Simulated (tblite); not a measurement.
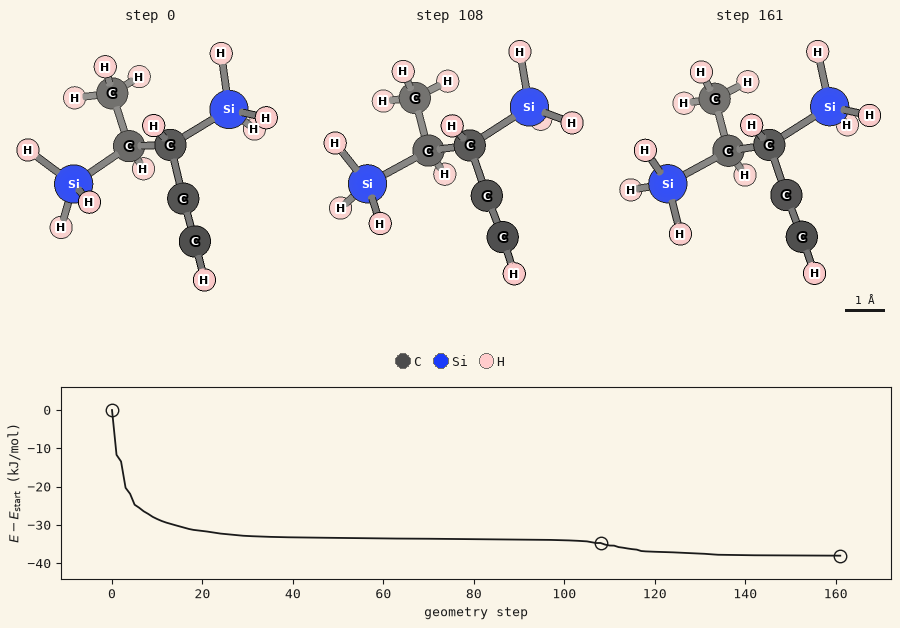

Frames of a relaxation of C5H12Si2, marked on the history of the run. Style: ball-and-stick. Shown at a tilt.

Theory: GFN2-xTB geometry optimisation, gas phase (tblite). 

**What happens along the run?**

The largest move after the best rigid fit is that of an H atom, 1.27 Å. Largest moves by element: H 1.27 Å, C 0.26 Å, Si 0.15 Å. Among the contacts that change: C–Si 1.830 → 1.922 Å, C–C 1.482 → 1.444 Å, C–C 1.502 → 1.539 Å, C–Si 1.883 → 1.913 Å. Among the angles between lasting bonds that change: H–Si–H 105.7° → 110.2°, C–Si–H 113.4° → 109.1°, C–C–Si 106.8° → 110.8°. Among other motions, groups turn about C–Si by about 50°. The energy falls by 38.0 kJ/mol in 161 geometry steps. Cost: 2.2 s on 1 thread of Arm Neoverse N1, with other jobs on the host. From step 0 to 108: an H atom moves most (0.77 Å), energy −34.7 kJ/mol. From step 108 to 161: H atoms move most (0.55 Å), energy −3.32 kJ/mol.

```json
{"step": "0", "E − E(0), kJ/mol": "0.00"}
{"step": "1", "E − E(0), kJ/mol": "-11.69"}
{"step": "2", "E − E(0), kJ/mol": "-13.43"}
{"step": "3", "E − E(0), kJ/mol": "-20.29"}
{"step": "4", "E − E(0), kJ/mol": "-21.87"}
{"step": "5", "E − E(0), kJ/mol": "-24.71"}
{"step": "6", "E − E(0), kJ/mol": "-25.50"}
{"step": "7", "E − E(0), kJ/mol": "-26.42"}
{"step": "8", "E − E(0), kJ/mol": "-27.11"}
{"step": "9", "E − E(0), kJ/mol": "-27.88"}
{"step": "10", "E − E(0), kJ/mol": "-28.46"}
{"step": "18", "E − E(0), kJ/mol": "-31.27"}
{"step": "26", "E − E(0), kJ/mol": "-32.46"}
{"step": "34", "E − E(0), kJ/mol": "-33.07"}
{"step": "42", "E − E(0), kJ/mol": "-33.26"}
{"step": "50", "E − E(0), kJ/mol": "-33.37"}
{"step": "58", "E − E(0), kJ/mol": "-33.51"}
{"step": "66", "E − E(0), kJ/mol": "-33.56"}
{"step": "74", "E − E(0), kJ/mol": "-33.65"}
{"step": "82", "E − E(0), kJ/mol": "-33.75"}
{"step": "89", "E − E(0), kJ/mol": "-33.82"}
{"step": "97", "E − E(0), kJ/mol": "-33.90"}
{"step": "105", "E − E(0), kJ/mol": "-34.28"}
{"step": "113", "E − E(0), kJ/mol": "-35.93"}
{"step": "121", "E − E(0), kJ/mol": "-37.02"}
{"step": "129", "E − E(0), kJ/mol": "-37.42"}
{"step": "137", "E − E(0), kJ/mol": "-37.84"}
{"step": "145", "E − E(0), kJ/mol": "-37.92"}
{"step": "153", "E − E(0), kJ/mol": "-37.98"}
{"step": "161", "E − E(0), kJ/mol": "-38.01"}
```
